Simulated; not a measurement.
# Electron bands of 2H-LaBr₂ monolayer by spin

2H-LaBr₂ monolayer, a = 4.083 Å in the plane. Computed with PBE (a plane-wave cutoff of 420 eV and 12 × 12 × 1 k-points). The cell of 3 atoms carries a moment of 1.00 μB. Zero is the Fermi level, the same for both spins.

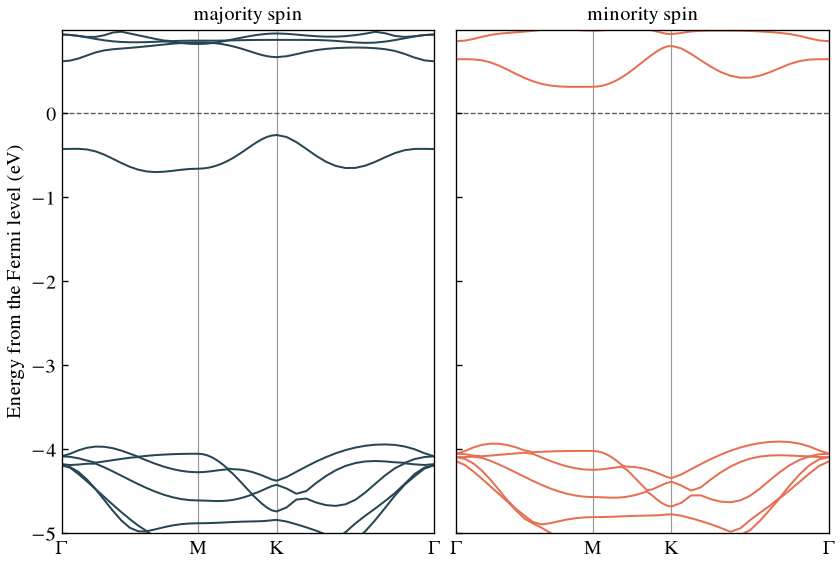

The majority spin has a gap of 0.88 eV at the Fermi level on these lines, from −0.26 to 0.62 eV. The minority spin has a gap of 4.22 eV at the Fermi level on these lines, from −3.91 to 0.31 eV. The bands are those of this one magnetic state; whether another order of the moments lies lower isn't tested here. Spin–orbit coupling isn't included.

Run time: 19 s on 2 threads of Intel Xeon Platinum 8488C (Sapphire Rapids), shared host (SCF, bands and DOS, PBE-D3(BJ), spin-polarised, LaBr2, 3 atoms, k-mesh 12×12×1, cutoff 420 eV).
